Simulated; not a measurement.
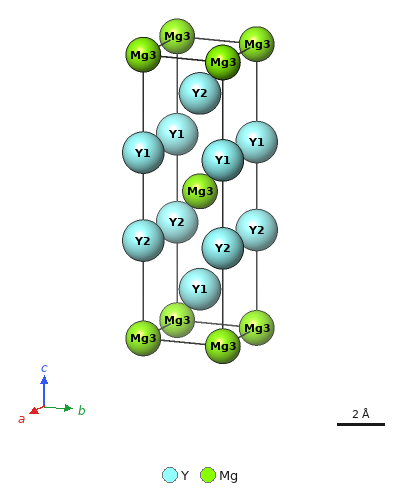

The structure (spheres-only view of the cell 2 times as large as that of the calculation, set on its symmetry axes, seen slightly off an axis; atoms are numbered from 1 in the order of the input).

# Single-point calculation of Y2Mg

System: Y2Mg (3 atoms in the cell).
Method: DFT, PBE, plane waves, PAW, no spin polarisation.

The structure was built on a prototype by a generator; it need not be a known phase. Figures and captions count atoms from 1; the log counts them from 0 in places.

### Input
```yaml
crystal:
  lattice:
    - [-1.8666028484, 1.8666028484, 6.2980129526]
    - [1.8666028484, -1.8666028484, 6.2980129526]
    - [1.8666028484, 1.8666028484, -6.2980129526]
  atoms:
    - { symbol: "Y", position: [0.6550094779, 0.6550094779, 0.0] }
    - { symbol: "Y", position: [0.3449905221, 0.3449905221, 0.0] }
    - { symbol: Mg, position: [0.0, 0.0, 0.0] }
basis:
  ecutwfc: 420
kpoints:
  mp_grid: { grid: [13, 13, 13], shift: [0.5, 0.5, 0.5] }
hamiltonian:
  xc: pbe
scf:
  occupations: { method: gaussian, width: 0.1 }
  convergence: { dr2_threshold: 1.0e-08 }
output:
  forces: true
  eigenvalues: true
  stress: true
```

Hardware: 1 thread of Arm Neoverse V2, 24 GiB of memory available, shared host.

Run as:
```bash
dft run input.yaml --threads 1 --pin off --max-ram 2560MiB --backend cpu --events-out ev --progress --plain --runs-dir out
```

### Log
```
Warning: output.stress: scf.convergence.dr2_threshold = 1e-8 eV is looser than the 3e-10 eV advised for a printed stress (1e-10 eV for each atom of the cell: 3). What an SCF threshold leaves in a stress goes as its square root, and in the free energy as the threshold itself, and one threshold admits the most on a small cell: of the crystals measured, under no hybrid functional and no lock of the moments, on runs that ended without the residual-converged pass, on stresses that held no estimate of that error, the worst erred by over 100 MPa in a component at 1e-7 eV an atom and by under 5 at 1e-10. Set scf.convergence.dr2_threshold to 3e-10 eV or tighter. The threshold is an SCF's pass mark: one that does not reach it within its budget of iterations ends unconverged, or closes short of it on a stop that the run arms, and scf.convergence.dr2_threshold's page says what that costs each kind of run
basis.fft_grid_basis auto: the FFT boxes are laid along the combinations [[1, 0, 1], [0, 1, 1], [0, 0, 1]] of the cell's own vectors, 3.733, 3.733 and 6.829 Å long. The dense box has 25×25×48 points. Along the cell's own vectors, as sized, it would have 48×48×48, 3.69 times as many. Of the 16 symmetry operations that the crystal satisfies within crystal.symmetry.tolerance (time reversal apart; of a slab, those that keep its plane) the dense box along the cell's own vectors carries 16, and the one as laid loses 12 of those. basis.fft_grid_basis: typed keeps the cell's own vectors: state it where this run's energies or levels are differenced outside the engine with another run's, or held beside a run that keeps those vectors.
Engine: dft, aarch64-unknown-linux-gnu
Pseudopotentials: kind: paw
Pseudopotential: Y, paw, valence charge 11, recommended cutoff 420 eV (normal), Y.paw
Pseudopotential: Mg, paw, valence charge 10, recommended cutoff 420 eV (normal), Mg.paw
Functional definition: PBE
  parameter kappa = 0.804
  parameter beta = 0.06672455060314922
  exchange = pbe_x(kappa = kappa, mu = beta*pi^2/3)
  correlation = pbe_c(beta = beta)
Crystal: 3 atoms, lattice volume = 87.774 Å³
Basis set: ecut = 420 eV, 1713 PW (Γ), FFT grids on a1+a3, a2+a3, a3, exchange–correlation on 50×50×96 points (8 copies of the dense FFT grid, shifted against one another)
Bands: 20, of which v1, the nominal top of the filled ones, is band 16 counted from 1 (15 counted from 0)
Symmetry: 16 space group operations
Space group: I4/mmm (ITA 139), of the structure as read, at distance tolerance 4.4e-5 Å
k-points: 196 of 2197
Non-local potential: Y, projectors of the file, l = 0: 3, l = 1: 2, l = 2: 2, l = 3: 1
Non-local potential: Mg, projectors of the file, l = 0: 3, l = 1: 2, l = 2: 1
PAW form: soft (Blöchl's): semilocal exchange-correlation on the pseudo side does not see the compensation charge
PAW one-centre angular grid: Y, 590 points (default); XC on 64 Gauss nodes
PAW one-centre angular grid: Mg, 110 points (default); XC on 64 Gauss nodes
Initial density: superposition of atomic densities (neutral atoms: chi_scale 0, normalization atom), corrected by the library's trained network
Initial wavefunctions: pseudopotential atomic-orbital guess
Functional: x = pbe(κ = 0.804, μ = 0.2195149727645171), c = pbe(β = 0.06672455060314922)
SCF iter   1: F=—  HF=-9621.317760 eV  |F-HF|=—  |Δ(HF+E_count)|=         —  Δρ=3.07e-3  dr2=6.77e-3  ethr=1.77e-3  ⟨swp⟩=4.9  Hψ=16466  notcnv=0
preconditioner: auto → Kerker (q_TF=auto, 2.306 Å⁻¹)  [metal: Δε(μ)=0.001 eV  Ē_g=2.780 eV  σ=0.100 eV  W_gap=0.01  n_scr=20 (ndim 8)  ℏωp=11.2 eV  f_vac=0.000  D(μ)=4.76/eV (n_scr^D=50)]
SCF iter   2: F=—  HF=-9621.317730 eV  |F-HF|=—  |Δ(HF+E_count)|=   3.09e-5  Δρ=1.93e-3  dr2=2.98e-3  ethr=2.12e-5  ⟨swp⟩=1.7  Hψ=6647  notcnv=0
SCF iter   3: F=—  HF=-9621.318084 eV  |F-HF|=—  |Δ(HF+E_count)|=   3.54e-4  Δρ=2.57e-4  dr2=4.63e-5  ethr=9.30e-6  ⟨swp⟩=2.3  Hψ=5365  notcnv=0
SCF iter   4: F=—  HF=-9621.318104 eV  |F-HF|=—  |Δ(HF+E_count)|=   1.99e-5  Δρ=9.08e-5  dr2=5.78e-6  ethr=1.45e-7  ⟨swp⟩=2.3  Hψ=7057  notcnv=0
SCF iter   5: F=—  HF=-9621.318105 eV  |F-HF|=—  |Δ(HF+E_count)|=   1.13e-6  Δρ=1.78e-5  dr2=2.42e-7  ethr=1.81e-8  ⟨swp⟩=3.0  Hψ=7109  notcnv=0
SCF iter   6: F=—  HF=-9621.318105 eV  |F-HF|=—  |Δ(HF+E_count)|=   2.98e-8  Δρ=5.92e-6  dr2=3.97e-8  ethr=7.57e-10  ⟨swp⟩=2.6  Hψ=7018  notcnv=0
SCF iter   7: F=-9621.318105 eV  HF=-9621.318105 eV  |F-HF|=4.22e-10  |Δ(HF+E_count)|=   8.71e-9  Δρ=1.44e-6  dr2=1.50e-9  ethr=3.13e-11  ⟨swp⟩=4.2  Hψ=13202  notcnv=0
SCF 1 converged in 7 iterations: F = -9621.318105 eV  dr2 = 1.50e-9
  greatest PAW one-centre occupation: 1.000 electrons in one spin orbital (limit 2), on the Mg atom at site 2 (counted from 0), in its partial waves of l = 0
```

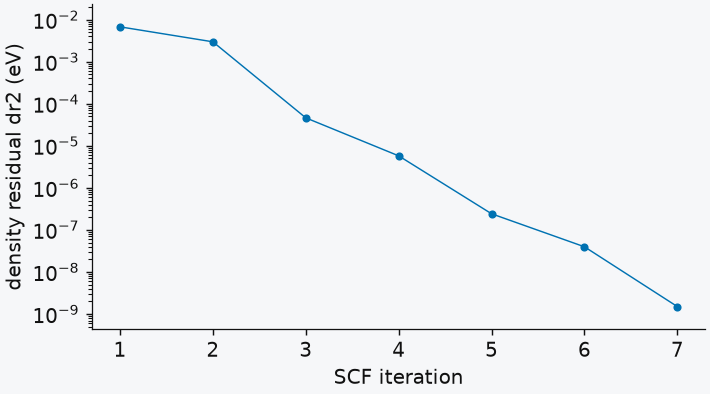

Convergence of the self-consistent field: density residual dr2 against the SCF iteration. The residual falls at every step.

```
SCF converged after 7 iterations
Free energy (F): -9621.318105 eV
Harris-Foulkes:  -9621.318105 eV  (|F-HF|=4.22e-10)
Internal energy: -9621.294230 eV  (E = F + TS)
E sigma→0 (E₀):  -9621.306168 eV
Entropy (-TS):   -0.023874 eV (-7.958 meV/atom)
Fermi energy:    8.434116 eV
--- Per-component energies (eV) ---
  E_band       = -590.050072
  E_kinetic    = 683.525584
  E_local      = -2864.584799  (includes V_loc(G=0)·N_el)
  E_nonlocal   = 195.786559
  E_hartree    = 981.538913
  E_xc         = -374.254818
  E_vxc        = -433.680812  (∫ρ·V_xc dr)
  E_paw        = -5942.933646  (= ΣΔE_a)
  E_vpaw       = -134.175456  (= ΣTr[D̂ρ^β])
  E_aug_tail   = 0.000004  (compensation charges beyond the density's cutoff)
  E_ewald      = -2300.372028
  E_smearing   = -0.023874  (= −TS)
  E_closure    = -0.000000  (closes the sum)
  Σ components = -9621.318105   (vs F -9621.318105, Δ=0.00e0)
--- Forces (eV/Å), atoms counted from 1 ---
  atom   1  Y      0.00000000     0.00000000     0.00409102
  atom   2  Y      0.00000000     0.00000000    -0.00409102
  atom   3  Mg     0.00000000     0.00000000     0.00000000
  max |Σ_I F_I| component: 1.73e-18 eV/Å
--- Stress (GPa, compression-positive) ---
       -0.007435      -0.000000       0.000000
       -0.000000      -0.007435      -0.000000
        0.000000       0.000000       0.027318
  P = ⅓ Tr σ = 0.0041 GPa (0.041 kbar)
--- Band table (eV; the first three rows and the last of 196) ---
  k-point 0: bands = ["-66.9737", "-34.3018", "-34.2557", "-33.7279", "-33.7279", "-33.7273", "-14.4583", "-14.2459", "-14.2382", "-14.1391", "-14.1272", "-14.1196", "3.2290", "6.4464", "7.4438", "8.1738", "9.0703", "10.2121", "10.5681", "10.6257"]
  k-point 1: bands = ["-66.9737", "-34.2942", "-34.2549", "-33.7283", "-33.7280", "-33.7275", "-14.4451", "-14.2792", "-14.2726", "-14.1704", "-14.1436", "-14.1241", "3.6812", "6.8689", "7.5264", "8.3517", "8.7935", "9.6705", "10.2058", "10.4231"]
  k-point 2: bands = ["-66.9737", "-34.2834", "-34.2540", "-33.7289", "-33.7284", "-33.7278", "-14.4306", "-14.3209", "-14.3033", "-14.2246", "-14.1773", "-14.1251", "4.3673", "7.3834", "7.6672", "8.4385", "8.5642", "9.2191", "9.7125", "10.2809"]
  k-point 195: bands = ["-66.9738", "-34.3017", "-34.2588", "-33.7278", "-33.7278", "-33.7273", "-14.3937", "-14.2313", "-14.2313", "-14.2259", "-14.1051", "-14.1051", "3.8775", "4.6646", "7.6583", "7.8530", "9.7005", "10.0750", "10.0750", "11.2824"]
```

### Key numbers

| quantity | value |
| --- | --- |
| outcome | converged |
| space group (tolerance 0.01 Å) | I4/mmm (139) |
| electrons treated | 32 |
| free energy | −9621.3181 eV |
| Fermi energy | 8.434 eV |
| gap on the k-point mesh | none (metallic) |
| pressure | 0.00 GPa |
| largest force (length of the vector) | 0.004 eV/Å |
| wall time | 12 s |
| peak memory | 0.51 GiB |

### Notes

Settings chosen away from the usual ones: kpoints.mp_grid.grid set to [13, 13, 13] (from [16, 16, 16]); scf.convergence.dr2_threshold set to 1e-08; kpoints.mp_grid.shift set to [0.5, 0.5, 0.5]. These settings are looser than, or depart from, a standard set-up, so the numbers are not reference values for this system. The program warns: the SCF threshold is looser than advised for the printed stress.
